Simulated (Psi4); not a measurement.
**Si2H2OF2 (SMILES F[Si]1(F)O[SiH2]1): SVWN5/def2-SVP**

Aim: the vertical ionisation energy of Si2H2OF2 at SVWN5/def2-SVP, from 2 runs. 

The calculation is run with Psi4 1.11.

2 further runs of the same task are left out: 2 set aside as unsound or not needed. Runs told in other sessions of the task aren't counted.

## 1. The molecule

Si2H2OF2: 7 atoms, total charge 0, spin state singlet. As SMILES, `F[Si]1(F)O[SiH2]1`. The shape is that of a PBE0-D4/def2-TZVP optimisation.

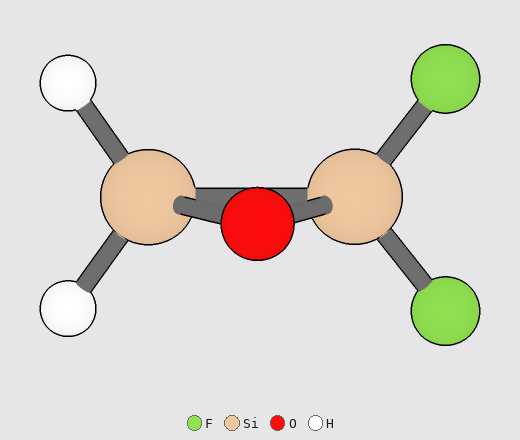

The structure, seen from a chosen angle (fluorine green, silicon light orange, oxygen red, hydrogen white).

## 2. Energy and forces at SVWN5/def2-SVP

calc.in reads:

```
memory 2200 MB

molecule {
  F
  Si 1 1.578382
  F 2 1.578431 1 105.11103
  O 2 1.648255 1 114.68963 3 -126.89972
  Si 4 1.718446 2 80.41017 1 -119.08744
  H 5 1.481785 4 114.33099 2 115.67457
  H 5 1.481908 6 110.41187 4 -130.59481
  symmetry c1
  no_reorient
  no_com
}

set basis def2-SVP
set puream true
set e_convergence 1e-09
set d_convergence 1e-08
set scf_type pk
set dft_radial_points 99
set dft_spherical_points 590

E, wfn = gradient("scf", dft_functional={"name": "SVWN5", "x_functionals": {"LDA_X": {}}, "c_functionals": {"LDA_C_VWN": {}}}, return_wfn=True)
print_variables()
```

Launch:

```bash
$ psi4 calc.in calc.out -n 1
```

calc.out:

```text
[...]
  Running in c1 symmetry.
[...]
  Nuclear repulsion =  309.676461666969658
[...]
  Multiplicity = 1
[...]
  Nalpha       = 28
  Nbeta        = 28
[...]
    Number of basis functions: 88
[...]
   @RKS iter   1:  -850.45798367745886    7.73118e-02   9.37184e-03 DIIS/ADIIS
[...]
   @RKS iter  13:  -850.73062487778145   -1.59162e-12   3.56510e-09 DIIS
[...]
    Orbital Energies [Eh]
    ---------------------
    Doubly Occupied:
       1A    -65.201319     2A    -65.148075     3A    -24.107963
       4A    -24.107928     5A    -18.625656     6A     -5.112153
       7A     -5.068660     8A     -3.558047     9A     -3.557445
      10A     -3.554862    11A     -3.515198    12A     -3.512071
      13A     -3.510831    14A     -1.092116    15A     -1.068855
      16A     -0.911364    17A     -0.513802    18A     -0.501578
      19A     -0.454543    20A     -0.433688    21A     -0.420449
      22A     -0.390528    23A     -0.390277    24A     -0.381973
      25A     -0.368572    26A     -0.356900    27A     -0.295294
      28A     -0.238368
[...]
  @RKS Final Energy:  -850.73062487778145
   => Energetics <=
    Nuclear Repulsion Energy =            309.6764616669696579
    One-Electron Energy =               -1801.7350248348379864
    Two-Electron Energy =                 709.3774376573092013
    DFT Exchange-Correlation Energy =     -68.0494993672224098
    Empirical Dispersion Energy =           0.0000000000000000
    VV10 Nonlocal Energy =                  0.0000000000000000
    Total Energy =                       -850.7306248777814517
[...]
 Multipole Moments:
 ------------------------------------------------------------------------------------
     Multipole            Electronic (a.u.)      Nuclear  (a.u.)        Total (a.u.)
 ------------------------------------------------------------------------------------
 L = 1.  Multiply by 2.5417464519 to convert [e a0] to [Debye]
 Dipole X            :         -0.0992835            0.5836587            0.4843752
 Dipole Y            :         -5.4048738            5.9352328            0.5303590
 Dipole Z            :         -4.1385529            4.5445809            0.4060280
 Magnitude           :                                                    0.8250811
[...]
  -Total Gradient:
     Atom            X                  Y                   Z
    ------   -----------------  -----------------  -----------------
       1        0.000225495480     0.000006829395     0.018771963882
       2       -0.009788225463    -0.008796714220    -0.006771778611
       3        0.000226809761     0.018083034502    -0.004880758302
       4        0.020227808975    -0.000582976871    -0.000447373215
       5       -0.009809275701    -0.002822111309    -0.002210073051
       6       -0.000551715158    -0.006734379192     0.002613678469
       7       -0.000548604445     0.000764342321    -0.007138563513
[...]
```

Wall time 8.7 s (1 thread of Intel Xeon 6975P-C (Granite Rapids), shared host); peak memory 0.53 GiB.

## 3. The doublet cation, same level

calc.py reads:

```python
import psi4

psi4.set_memory(2200000000)
psi4.set_num_threads(1)
psi4.core.set_output_file('run.log', False)

molecule = psi4.geometry("""
1 2
F      0.80162182    -3.04642749     3.20081811
Si     0.07162062    -1.93885900     0.52931229
F     -0.36698481    -4.32369337    -1.20772397
O      2.08531278     0.14720967    -0.60868078
Si    -0.57598852     2.00046408    -0.43992824
H     -0.38229160     4.13623254     1.36060281
H     -1.51707213     2.89657220    -2.92057173
units bohr
symmetry c1
no_reorient
no_com
""")

psi4.set_options({
    'basis': 'def2-SVP',
    'reference': 'uks',
    'puream': True,
    'e_convergence': 1e-09,
    'd_convergence': 1e-08,
    'scf_type': 'pk',
    'dft_radial_points': 99,
    'dft_spherical_points': 590,
    'maxiter': 100,
})

energy_value, wavefunction = psi4.gradient('scf', dft_functional={"name": "SVWN5", "x_functionals": {"LDA_X": {}}, "c_functionals": {"LDA_C_VWN": {}}}, molecule=molecule, return_wfn=True)
print('gradient / Eh bohr^-1')
print(energy_value.np.round(6))
print(f'energy = {wavefunction.energy():.10f} Eh')
for k, v in sorted(psi4.core.scalar_variables().items()):
    print(f'{k:45s} {v:18.10f}')
```

Launch:

```bash
$ python calc.py
```

run.log:

```text
[...]
  Running in c1 symmetry.
[...]
  Nuclear repulsion =  309.676526495094549
[...]
  Multiplicity = 2
[...]
  Nalpha       = 28
  Nbeta        = 27
[...]
    Number of basis functions: 88
[...]
   @UKS iter   1:  -850.18584558089105    3.49451e-01   7.84385e-03 ADIIS/DIIS
[...]
   @UKS iter  14:  -850.36713388143130   -5.68434e-13   2.25920e-09 DIIS
[...]
   @S^2 Observed:                7.509793941E-01
[...]
    Orbital Energies [Eh]
    ---------------------
    Alpha Occupied:
       1A    -65.468464     2A    -65.413243     3A    -24.332647
       4A    -24.332612     5A    -18.914959     6A     -5.378477
       7A     -5.334179     8A     -3.824254     9A     -3.823150
      10A     -3.822697    11A     -3.782672    12A     -3.778698
      13A     -3.773546    14A     -1.313434    15A     -1.289139
      16A     -1.191247    17A     -0.768286    18A     -0.743674
      19A     -0.679531    20A     -0.675540    21A     -0.645944
      22A     -0.628449    23A     -0.621677    24A     -0.611139
      25A     -0.602776    26A     -0.582205    27A     -0.538002
      28A     -0.521031
    Alpha Virtual:
[...]
  @UKS Final Energy:  -850.36713388143130
   => Energetics <=
    Nuclear Repulsion Energy =            309.6765264950945493
    One-Electron Energy =               -1787.9168178018526305
    Two-Electron Energy =                 695.5671727392516459
    DFT Exchange-Correlation Energy =     -67.6940153139248650
    Empirical Dispersion Energy =           0.0000000000000000
    VV10 Nonlocal Energy =                  0.0000000000000000
    Total Energy =                       -850.3671338814313003
  UHF NO Occupations:
  HONO-2 :   26  A 1.9999112
  HONO-1 :   27  A 1.9997897
[...]
 Multipole Moments:
 ------------------------------------------------------------------------------------
     Multipole            Electronic (a.u.)      Nuclear  (a.u.)        Total (a.u.)
 ------------------------------------------------------------------------------------
 L = 1.  Multiply by 2.5417464519 to convert [e a0] to [Debye]
 Dipole X            :        -12.4808045           11.6337210           -0.8470835
 Dipole Y            :         58.1312124          -57.2581345            0.8730779
 Dipole Z            :        -12.8013857           12.7598088           -0.0415769
 Magnitude           :                                                    1.2171869
[...]
  -Total Gradient:
     Atom            X                  Y                   Z
    ------   -----------------  -----------------  -----------------
       1        0.008629526099    -0.010049008428    -0.003862007594
       2       -0.037648430274     0.084404586765    -0.014437574583
       3        0.010682406564    -0.007832256354     0.003890014518
       4        0.021210792581    -0.007906061300    -0.003330347359
       5       -0.013701636936    -0.068762679357     0.023588148536
       6        0.002690081703     0.002018077217    -0.013249025177
       7        0.008165138695     0.008029370845     0.007421894033
[...]
```

On the terminal:

```text
gradient / Eh bohr^-1
[[ 0.00863  -0.010049 -0.003862]
 [-0.037648  0.084405 -0.014438]
 [ 0.010682 -0.007832  0.00389 ]
 [ 0.021211 -0.007906 -0.00333 ]
 [-0.013702 -0.068763  0.023588]
 [ 0.00269   0.002018 -0.013249]
 [ 0.008165  0.008029  0.007422]]
energy = -850.3671338814 Eh
CURRENT ENERGY                                   -850.3671338814
CURRENT REFERENCE ENERGY                         -850.3671338814
DD SOLVATION ENERGY                                 0.0000000000
DFT FUNCTIONAL TOTAL ENERGY                      -850.3671338814
DFT TOTAL ENERGY                                 -850.3671338814
DFT VV10 ENERGY                                     0.0000000000
DFT XC ENERGY                                     -67.6940153139
GRID ELECTRONS ALPHA                               27.9999962716
GRID ELECTRONS BETA                                26.9999963929
GRID ELECTRONS TOTAL                               54.9999926645
NUCLEAR REPULSION ENERGY                          309.6765264951
ONE-ELECTRON ENERGY                             -1787.9168178019
PCM POLARIZATION ENERGY                             0.0000000000
PE ENERGY                                           0.0000000000
SCF ITERATION ENERGY                             -850.3671338814
SCF ITERATIONS                                     14.0000000000
SCF TOTAL ENERGY                                 -850.3671338814
TWO-ELECTRON ENERGY                               695.5671727393
XC GRID RADIAL POINTS                              99.0000000000
XC GRID SPHERICAL POINTS                          590.0000000000
XC GRID TOTAL POINTS                           388336.0000000000
```

Run time: 13 s. Hardware: 1 thread of Intel Xeon 6975P-C (Granite Rapids), shared host; peak memory 0.53 GiB.

## 4. Summary of results

Level: SVWN5/def2-SVP.

| quantity | value |
| --- | --- |
| singlet Si2H2OF2: total energy | -850.73062 Eh |
| singlet Si2H2OF2: dipole moment | 2.10 D |
| singlet Si2H2OF2: HOMO energy | -6.49 eV |
| singlet Si2H2OF2: LUMO energy | -2.34 eV |
| singlet Si2H2OF2: HOMO–LUMO gap | 4.15 eV |
| singlet Si2H2OF2: largest force on an atom | 1.041 eV/Å |
| doublet cation: total energy | -850.36713 Eh |
| doublet cation: HOMO energy (highest over α and β) | -14.18 eV |
| doublet cation: LUMO energy (lowest over α and β) | -13.28 eV |
| doublet cation: ⟨S²⟩ | 0.751 |
| doublet cation: largest force on an atom | 4.810 eV/Å |
| vertical ionisation energy (to the doublet cation) | 9.891 eV |

**Reading.** Removing an electron at fixed nuclei costs 9.89 eV (954 kJ/mol). The largest force (singlet Si2H2OF2) is 1.04 eV/Å: the shape isn't a stationary point for this species at this level. The negative HOMO energy of the first species, 6.49 eV, lies 3.40 eV below that difference. With no_com the log's rotational constants are taken about the origin, not the centre of mass, so they aren't the molecule's.
